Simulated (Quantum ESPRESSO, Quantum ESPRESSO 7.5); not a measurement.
## Thickness dependence of antimonene

Wanted: polarisability and band edges of antimonene, layer by layer.

Method: plane-wave DFT, PBE, GBRV ultrasoft pseudopotentials (geometry by pw.x at PBE-D3(BJ), GBRV ultrasoft), in Quantum ESPRESSO 7.5.

## 1. Set-up

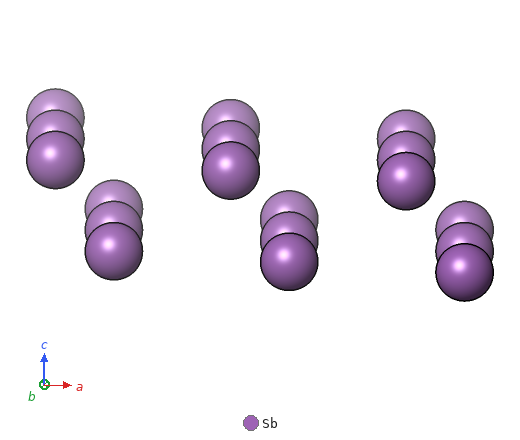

Start, viewed nearly edge on; antimony purple. 3×3×1 cells are drawn.

The cell holds 2 atoms: 2 Sb. Its edges and angles: a = 4.120 Å, b = 4.120 Å, c = 18.650 Å, α = 90.0°, β = 90.0°, γ = 120.0°. It derives from Sb. Vacuum lies along c.

Coordinates:

```cif
data_structure
_symmetry_space_group_name_H-M 'P 1'
_symmetry_Int_Tables_number 1
_cell_length_a 4.1200
_cell_length_b 4.1200
_cell_length_c 18.6500
_cell_angle_alpha 90.000
_cell_angle_beta 90.000
_cell_angle_gamma 120.000
_cell_volume 274.16
loop_
_atom_site_label
_atom_site_type_symbol
_atom_site_fract_x
_atom_site_fract_y
_atom_site_fract_z
_atom_site_occupancy
Sb1 Sb 0.66667 0.33333 0.45576 1
Sb2 Sb 0.33333 0.66667 0.54424 1
```

## 2. Relaxing cell and ions, 1 layer

Cell and atoms are relaxed with a D3(BJ) correction; only the in-plane cell moves (cell_dofree = 2Dxy), and the cutoff is raised for the stress.

Contents of n1.relax.in:

```
&control
  prefix = 'n1.relax'
  outdir = './out'
  pseudo_dir = './pseudo'
  nstep = 50
  forc_conv_thr = 0.0004
  calculation = 'vc-relax'
  etot_conv_thr = 1e-06
/
&system
  ibrav = 0
  nat = 2
  ntyp = 1
  ecutwfc = 50
  ecutrho = 250
  vdw_corr = 'grimme-d3'
  dftd3_version = 4
  occupations = 'smearing'
  smearing = 'fd'
  degauss = 0.004
/
&electrons
  conv_thr = 1e-09
  mixing_beta = 0.4
  electron_maxstep = 120
  mixing_mode = 'plain'
/
&ions
/
&cell
  cell_dofree = '2Dxy'
  press_conv_thr = 0.3
/
ATOMIC_SPECIES
  Sb  121.7600  sb_pbe_v1.4.uspp.F.UPF
CELL_PARAMETERS angstrom
  4.12000000000000 0.00000000000000 0.00000000000000
  -2.06000000000000 3.56802466359189 0.00000000000000
  0.00000000000000 0.00000000000000 18.65000000000000
ATOMIC_POSITIONS crystal
  Sb  0.666666666667 0.333333333333 0.455764075067
  Sb  0.333333333333 0.666666666667 0.544235924933
K_POINTS automatic
  6 6 1 0 0 0
```

Launch:

```bash
OMP_NUM_THREADS=1 mpirun -n 4 pw.x -nk 2 -in n1.relax.in > n1.relax.out
```

Output:

```text
Program PWSCF v.7.5 starts
[citation notice left out]

     Parallel version (MPI & OpenMP), running on       4 processor cores
     Number of MPI processes:                 4
     Threads/MPI process:                     1

     MPI processes distributed on     1 nodes
[...]
Current dimensions of program PWSCF are:
     Max number of different atomic species (ntypx) = 10
     Max number of k-points (npk) =  40000
     Max angular momentum in pseudopotentials (lmaxx) =  4
     Message from routine setup:
     using ibrav=0 with symmetry is DISCOURAGED, use correct ibrav instead

     K-points division:     npool     =       2
     R & G space division:  proc/nbgrp/npool/nimage =       2
     Subspace diagonalization in iterative solution of the eigenvalue problem:
     a serial algorithm will be used

     Parallelization info
     --------------------
     sticks:   dense  smooth     PW     G-vecs:    dense   smooth      PW
     Min         519     423    120                61811    44209    6898
     Max         520     424    121                61828    44216    6915
     Sum        1039     847    241               123639    88425   13813

     Using Slab Decomposition

     bravais-lattice index     =            0
     lattice parameter (alat)  =       7.7857  a.u.
     unit-cell volume          =    1850.1226 (a.u.)^3
     number of atoms/cell      =            2
     number of atomic types    =            1
     number of electrons       =        30.00
     number of Kohn-Sham states=           19
     kinetic-energy cutoff     =      50.0000  Ry
     charge density cutoff     =     250.0000  Ry
     scf convergence threshold =      1.0E-09
     mixing beta               =       0.4000
     number of iterations used =            8  plain     mixing
     energy convergence thresh.=      1.0E-06
     force convergence thresh. =      4.0E-04
     press convergence thresh. =      3.0E-01
     Exchange-correlation=  SLA  PW   PBX  PBC
                           (   1   4   3   4   0   0   0)
     nstep                     =           50

     celldm(1)=   7.785672  celldm(2)=   0.000000  celldm(3)=   0.000000
     celldm(4)=   0.000000  celldm(5)=   0.000000  celldm(6)=   0.000000

     crystal axes: (cart. coord. in units of alat)
               a(1) = (   1.000000   0.000000   0.000000 )
               a(2) = (  -0.500000   0.866025   0.000000 )
               a(3) = (   0.000000   0.000000   4.526699 )

     reciprocal axes: (cart. coord. in units 2 pi/alat)
               b(1) = (  1.000000  0.577350 -0.000000 )
               b(2) = (  0.000000  1.154701  0.000000 )
               b(3) = (  0.000000 -0.000000  0.220912 )

     PseudoPot. # 1 for Sb read from file:
     ./pseudo/sb_pbe_v1.4.uspp.F.UPF
     Pseudo is Ultrasoft + core correction, Zval = 15.0
     Generated by new atomic code, or converted to UPF format
     Using radial grid of  891 points,  6 beta functions with:
                l(1) =   0
                l(2) =   0
                l(3) =   1
                l(4) =   1
                l(5) =   2
                l(6) =   2
     Q(r) pseudized with  8 coefficients,  rinner =    1.350   1.350   1.350
                                                       1.350   1.350

     atomic species   valence    mass     pseudopotential
     Sb               15.00   121.76000     Sb( 1.00)

     12 Sym. Ops., with inversion, found

   Cartesian axes

     site n.     atom                  positions (alat units)
         1        Sb     tau(   1) = (   0.5000000   0.2886751   2.0631068  )
         2        Sb     tau(   2) = (  -0.0000000   0.5773503   2.4635922  )

     --------------------------------------------
     DFT-D3 Dispersion Correction (3-body terms):
     --------------------------------------------
       Reference C6 values for interpolation:

         atom   Coordination number   C6
         Sb         0.000           985.88
         Sb         0.975           946.94
         Sb         1.952           896.11
         Sb         2.932           834.76

       Values used:

         atom   Coordination number  R0_AB[au]  C6      C8
         Sb         3.105            3.794    835.09  89615.96
         Sb         3.105            3.794    835.09  89615.96

         Molecular C6 ( Ry / a.u.^6 ) =      3340.35

     number of k points=     7  Fermi-Dirac smearing, width (Ry)=  0.0040
                       cart. coord. in units 2pi/alat
        k(    1) = (   0.0000000   0.0000000   0.0000000), wk =   0.0555556
        k(    2) = (   0.0000000   0.1924501   0.0000000), wk =   0.3333333
        k(    3) = (   0.0000000   0.3849002   0.0000000), wk =   0.3333333
        k(    4) = (   0.0000000  -0.5773503   0.0000000), wk =   0.1666667
        k(    5) = (   0.1666667   0.2886751   0.0000000), wk =   0.3333333
        k(    6) = (   0.1666667   0.4811252   0.0000000), wk =   0.6666667
        k(    7) = (   0.3333333   0.5773503   0.0000000), wk =   0.1111111

     Dense  grid:   123639 G-vectors     FFT dimensions: (  40,  40, 180)

     Smooth grid:    88425 G-vectors     FFT dimensions: (  36,  36, 160)

     Estimated max dynamical RAM per process >     144.09 MB

     Estimated total dynamical RAM >     546.17 MB

     Check: negative core charge=   -0.000003

     Initial potential from superposition of free atoms

     starting charge      28.0000, renormalised to      30.0000

     negative rho (up, down):  2.800E-04 0.000E+00
     Starting wfcs are   18 randomized atomic wfcs +    1 random wfcs

     total cpu time spent up to now is        0.6 secs

     per-process dynamical memory:    53.0 Mb

     Self-consistent Calculation

     iteration #  1     ecut=    50.00 Ry     beta= 0.40
     Davidson diagonalization with overlap
     ethr =  1.00E-02,  avg # of iterations =  8.4

     negative rho (up, down):  5.591E-06 0.000E+00

     total cpu time spent up to now is        1.7 secs

     total energy              =    -369.61925376 Ry
     estimated scf accuracy    <       2.26955389 Ry

     iteration #  2     ecut=    50.00 Ry     beta= 0.40
[...]
negative rho (up, down):  1.766E-06 0.000E+00

[...]
total energy              =    -369.90373000 Ry
     estimated scf accuracy    <       0.12254005 Ry

     iteration #  3     ecut=    50.00 Ry     beta= 0.40
[...]
negative rho (up, down):  1.874E-05 0.000E+00

[...]
total energy              =    -369.92480466 Ry
     estimated scf accuracy    <       0.00716788 Ry

[...]
-0.00001570  -0.00000000   0.00000000           -2.31       -0.00        0.00
  -0.00000000  -0.00001570   0.00000000           -0.00       -2.31        0.00
  -0.00000000  -0.00000000  -0.00000400           -0.00       -0.00       -0.59

     Energy error            =      8.4E-05 Ry
     Gradient error          =      9.4E-04 Ry/Bohr
     Cell gradient error     =      2.3E+00 kbar

     number of scf cycles    =   3
     number of bfgs steps    =   2

     enthalpy           old  =    -369.9252320407 Ry
     enthalpy           new  =    -369.9253162241 Ry

     CASE: enthalpy          _new < enthalpy          _old

     new trust radius        =       0.0104942669 bohr
     new conv_thr            =            2.3E-11 Ry

     new unit-cell volume =   1840.60242 a.u.^3 (   272.74914 Ang^3 )
     density =      1.48259 g/cm^3

CELL_PARAMETERS (angstrom)
   4.109386212  -0.000000000   0.000000000
  -2.054693106   3.558832854   0.000000000
   0.000000000   0.000000000  18.650000000

ATOMIC_POSITIONS (crystal)
Sb               0.6666666667        0.3333333333        0.4563107073
Sb               0.3333333333        0.6666666667        0.5436892927

[...]
NEW-OLD atomic charge density approx. for the potential
     New effective cutoffs (rho, wfc):  251.04   50.25

     Check: negative core charge=   -0.000003

     negative rho (up, down):  7.600E-05 0.000E+00

     total cpu time spent up to now is       22.9 secs

     per-process dynamical memory:    59.5 Mb

[...]
!    total energy              =    -369.92537256 Ry
[...]
Total force =     0.002758     Total SCF correction =     0.000011
[...]
number of bfgs steps    =   3
[...]
new trust radius        =       0.0098752689 bohr
[...]
!    total energy              =    -369.92540630 Ry
[...]
Total force =     0.004607     Total SCF correction =     0.000012
[...]
number of bfgs steps    =   4
[...]
new trust radius        =       0.0108627958 bohr
[...]
!    total energy              =    -369.92544466 Ry
[...]
Total force =     0.005372     Total SCF correction =     0.000018
[...]
number of bfgs steps    =   5
[...]
new trust radius        =       0.0162941936 bohr
[...]
!    total energy              =    -369.92550152 Ry
[...]
Total force =     0.005325     Total SCF correction =     0.000020
[...]
number of bfgs steps    =   6
[...]
new trust radius        =       0.0244412904 bohr
[...]
!    total energy              =    -369.92556534 Ry
[...]
Total force =     0.003796     Total SCF correction =     0.000036
[...]
number of bfgs steps    =   7
[...]
new trust radius        =       0.0148180269 bohr
[...]
!    total energy              =    -369.92558729 Ry
[...]
Total force =     0.001340     Total SCF correction =     0.000012
[...]
number of bfgs steps    =   8
[...]
new trust radius        =       0.0015519535 bohr
[...]
!    total energy              =    -369.92558970 Ry
[...]
Total force =     0.000411     Total SCF correction =     0.000003
[...]
number of bfgs steps    =   9
[...]
new trust radius        =       0.0021682992 bohr
[...]
!    total energy              =    -369.92558944 Ry
[...]
Total force =     0.000018     Total SCF correction =     0.000005
[...]
Self-consistent Calculation

     iteration #  1     ecut=    50.00 Ry     beta= 0.40
     Davidson diagonalization with overlap
     c_bands:  1 eigenvalues not converged
     c_bands:  1 eigenvalues not converged
     ethr =  1.00E-06,  avg # of iterations = 19.6

     negative rho (up, down):  3.672E-06 0.000E+00

     total cpu time spent up to now is       76.5 secs

     total energy              =    -369.57848896 Ry
     estimated scf accuracy    <       2.33604737 Ry

[...]
iteration # 12     ecut=    50.00 Ry     beta= 0.40
[...]
negative rho (up, down):  7.102E-05 0.000E+00

[...]
End of self-consistent calculation

          k = 0.0000 0.0000 0.0000 ( 10813 PWs)   bands (ev):

   -30.1571 -30.1571 -30.0812 -30.0812 -30.0424 -29.9714 -29.9714 -29.9375
   -29.8887 -29.8887 -12.9540  -7.9372  -2.2606  -1.4857  -1.4857   0.1615
     1.3070   2.5656   2.5984

          k = 0.0000 0.1946 0.0000 ( 10829 PWs)   bands (ev):

   -30.1551 -30.1427 -30.0798 -30.0723 -30.0376 -29.9776 -29.9724 -29.9411
   -29.9055 -29.8896 -12.6515  -7.9357  -3.3458  -2.1498  -2.0554   0.2681
     1.7920   1.8234   2.8845

          k = 0.0000 0.3892 0.0000 ( 10793 PWs)   bands (ev):

   -30.1509 -30.1073 -30.0748 -30.0494 -30.0227 -29.9951 -29.9794 -29.9566
   -29.9396 -29.8913 -11.7988  -8.4586  -4.6478  -2.8067  -2.4387  -0.2869
     1.5258   2.0598   3.7101

          k =-0.0000-0.5838 0.0000 ( 10796 PWs)   bands (ev):

   -30.1488 -30.0916 -30.0536 -30.0214 -30.0203 -30.0152 -29.9890 -29.9857
   -29.9459 -29.8923 -10.9649  -9.3636  -4.5838  -3.0950  -3.0947   0.1103
     0.8310   2.0267   3.4861

          k = 0.1685 0.2919 0.0000 ( 10801 PWs)   bands (ev):

   -30.1522 -30.1162 -30.0747 -30.0610 -30.0259 -29.9917 -29.9732 -29.9493
   -29.9330 -29.8915 -12.0677  -8.1893  -4.2477  -3.4101  -2.1346   0.6293
     1.2158   2.2797   3.5443

          k = 0.1685 0.4865 0.0000 ( 10790 PWs)   bands (ev):

   -30.1492 -30.0827 -30.0604 -30.0408 -30.0181 -30.0064 -29.9840 -29.9773
   -29.9508 -29.8940 -11.0534  -9.1437  -4.6416  -3.8968  -2.7785   0.4782
     1.2299   1.9330   4.0916

[...]
the Fermi energy is    -0.9167 ev

!    total energy              =    -369.92549923 Ry
     estimated scf accuracy    <          6.7E-12 Ry
     smearing contrib. (-TS)   =      -0.00000031 Ry
     internal energy E=F+TS    =    -369.92549893 Ry

     The total energy is F=E-TS. E is the sum of the following terms:
     one-electron contribution =   -1045.14270992 Ry
     hartree contribution      =     527.23845427 Ry
     xc contribution           =     -88.03337663 Ry
     ewald contribution        =     236.04683705 Ry
     DFT-D3 Dispersion         =      -0.03470370 Ry

     convergence has been achieved in  12 iterations

     negative rho (up, down):  7.102E-05 0.000E+00

     Forces acting on atoms (cartesian axes, Ry/au):

     atom    1 type  1   force =     0.00000000    0.00000000    0.00007054
     atom    2 type  1   force =    -0.00000000   -0.00000000   -0.00007054

     Total force =     0.000100     Total SCF correction =     0.000024
     SCF correction compared to forces is large: reduce conv_thr to get better values

     Computing stress (Cartesian axis) and pressure

     negative rho (up, down):  7.102E-05 0.000E+00
          total   stress  (Ry/bohr**3)                   (kbar)     P=       -0.18
  -0.00000063   0.00000000  -0.00000000           -0.09        0.00       -0.00
   0.00000000  -0.00000063  -0.00000000            0.00       -0.09       -0.00
   0.00000000   0.00000000  -0.00000239            0.00        0.00       -0.35

[...]
=------------------------------------------------------------------------------=
   JOB DONE.
=------------------------------------------------------------------------------=
```

The job ended after 87 s (4 MPI ranks of Arm Neoverse V2, shared host; peak memory 0.72 GiB; 5.8 min of CPU time).

Step by step:

```csv
step,energy less that of the first step (eV),largest force (eV/Å),volume (Å³)
1,0.0000,0.1635,274.16
2,-0.0014,0.0983,273.86
3,-0.0026,0.0241,273.42
4,-0.0033,0.0501,272.75
5,-0.0038,0.0838,272.12
6,-0.0043,0.0977,271.43
7,-0.0051,0.0968,270.40
8,-0.0060,0.0690,268.85
9,-0.0063,0.0244,267.92
10,-0.0063,0.0075,267.99
11,-0.0063,0.0003,268.13
12,-0.0051,0.0018,268.13
```

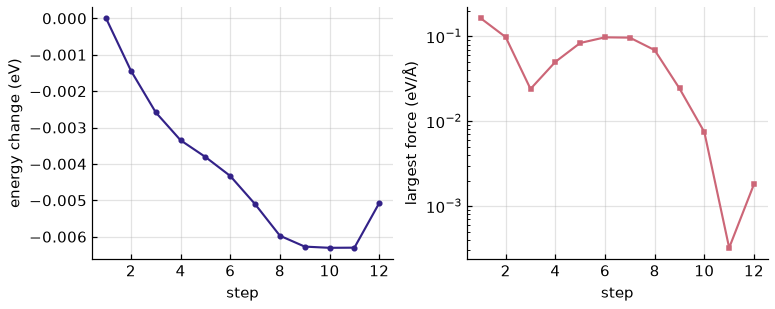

Energy and largest force along the relaxation.

```csv
cell as run,before,after,change
a (Å),4.120,4.074,-1.1 %
b (Å),4.120,4.074,-1.1 %
```

The relaxed structure:

```
Sb
1.0
     4.07442    0.00000    0.00000
    -2.03721    3.52855    0.00000
     0.00000    0.00000   18.65000
Sb
2
Direct
  0.66667 0.33333 0.45583
  0.33333 0.66667 0.54417
```

 The last row is no step: it is a fresh SCF in the final cell with a new plane-wave basis, +1 meV from the row before.

Read from the output:

| Item | Value |
| --- | --- |
| free energy | -5033.0928 eV |
| Fermi energy | -0.9167 eV |

(Continued in part 2 of 6.)

[Logs are printed without paths, hosts, clocks, repeated set-up lines and the standing remarks that a program may print on its own settings, such as how far it seeks lower states.]

[Hosts, paths, dates, database ids (printed as entryN), source tags and the programs' standing remarks are cut or masked in the printed files.]

[Maps of the electrostatic potential energy from the unnamed code leave out the sawtooth potential of an applied field or a dipole correction, so their vacuum need not be flat; planar profiles and work functions include it.]
